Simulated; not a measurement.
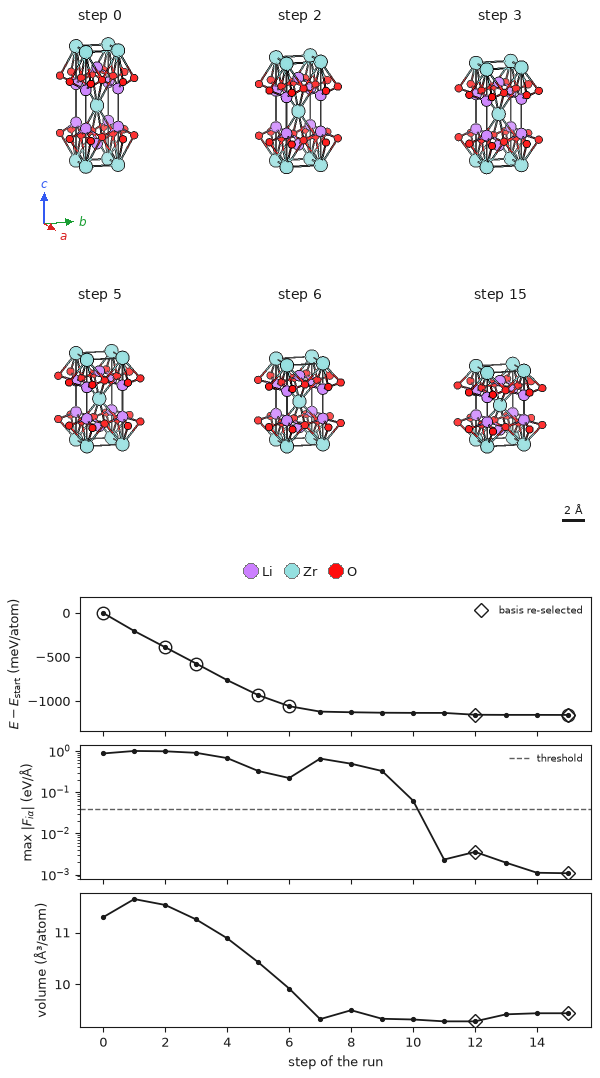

Frames of a relaxation of crystalline Li2ZrO2 (a generated structure, set up in I4/mmm) (coarse preliminary run), marked on the history of the run. The picture is a ball-and-stick view of the conventional cell (2 times the calculation's cell), seen slightly off an axis. Lengths and directions refer to the drawn axes.

All numbers below come from DFT PBE, scalar-relativistic, plane waves, PAW. Settings: plane-wave cutoff 420 eV; k-point mesh 8 × 8 × 8; occupations gaussian; smearing width 0.1 eV; no spin polarisation; cell and atoms relaxed; force threshold 0.04 eV/Å; at most 70 steps.

**Describe the path.**

No atom moves by more than 0.005 Å relative to the cell. The drawn cell changes as follows: a = b 3.195 → 3.642 Å (+14.0 %), c 11.065 → 7.119 Å (−35.7 %); the volume changes by −16.4 %. Among the contacts that change: Li–Zr 3.692 → 2.371 Å, Li–Li 3.682 → 2.376 Å, O–Zr 3.194 → 2.546 Å, Zr–Zr 3.195 → 3.642 Å. Among the angles between lasting bonds that change: O–Li–O 119.8° → 144.0°, Li–O–Li 119.8° → 144.0°, Li–O–Li 104.6° → 95.5°. The space group stays I4/mmm (No. 139). After 13 accepted moves (15 points after the start) the energy has fallen by 1156 meV per atom. The largest force component goes from 0.87 to 0.0011 eV/Å. The pressure goes from 6.61 to 0.11 GPa. At 2 points the geometry stayed and the basis and grid were re-selected for the new cell (energy shift of 20.9 meV per atom at most each time). Energy changes below include the shifts from bases selected anew. From step 0 to 2: Li atoms move most (0.08 Å), volume +2.1 %, energy −388 meV per atom. From step 2 to 3: Li atoms move most (0.02 Å), volume −2.4 %, energy −185 meV per atom. From step 3 to 5: Li atoms move most (0.04 Å), volume −7.3 %, energy −358 meV per atom. From step 5 to 6: volume −4.9 %, energy −126 meV per atom. From step 6 to 15: Li atoms move most (0.10 Å), volume −4.8 %, energy −99.4 meV per atom.

| step | E − E(0), meV/atom | largest force component, eV/Å | pressure, GPa | volume, Å³/atom | note |
| --- | --- | --- | --- | --- | --- |
| 0 | 0.00 | 0.8714 | 6.61 | 11.297 |  |
| 1 | -203.79 | 1.0009 | 0.46 | 11.645 |  |
| 2 | -388.17 | 0.9830 | -2.52 | 11.532 |  |
| 3 | -573.18 | 0.9022 | -4.23 | 11.252 |  |
| 4 | -761.26 | 0.6719 | -5.13 | 10.890 |  |
| 5 | -930.99 | 0.3275 | -4.79 | 10.428 |  |
| 6 | -1056.78 | 0.2207 | -2.92 | 9.920 |  |
| 7 | -1118.37 | 0.6542 | 1.77 | 9.330 |  |
| 8 | -1125.66 | 0.4909 | -2.20 | 9.502 |  |
| 9 | -1130.98 | 0.3263 | -0.56 | 9.337 |  |
| 10 | -1132.78 | 0.0624 | -0.40 | 9.323 |  |
| 11 | -1133.14 | 0.0023 | 0.02 | 9.287 |  |
| 12 | -1154.06 | 0.0036 | 2.56 | 9.287 | same geometry, new basis |
| 13 | -1155.55 | 0.0019 | 0.33 | 9.422 |  |
| 14 | -1155.51 | 0.0011 | -0.01 | 9.443 |  |
| 15 | -1156.21 | 0.0011 | 0.11 | 9.443 | same geometry, new basis |

Time and hardware: the PBE cell relaxation behind this (5 atoms in its input) took 71 s on one thread of Arm Neoverse V1, with a peak memory of 0.37 GiB. Launch command: `dft run input.yaml --threads 1 --pin off --max-ram 2560MiB --backend cpu --events-out ev --progress --plain --runs-dir out`. The host was shared, so the time is rough. The program was a development build.
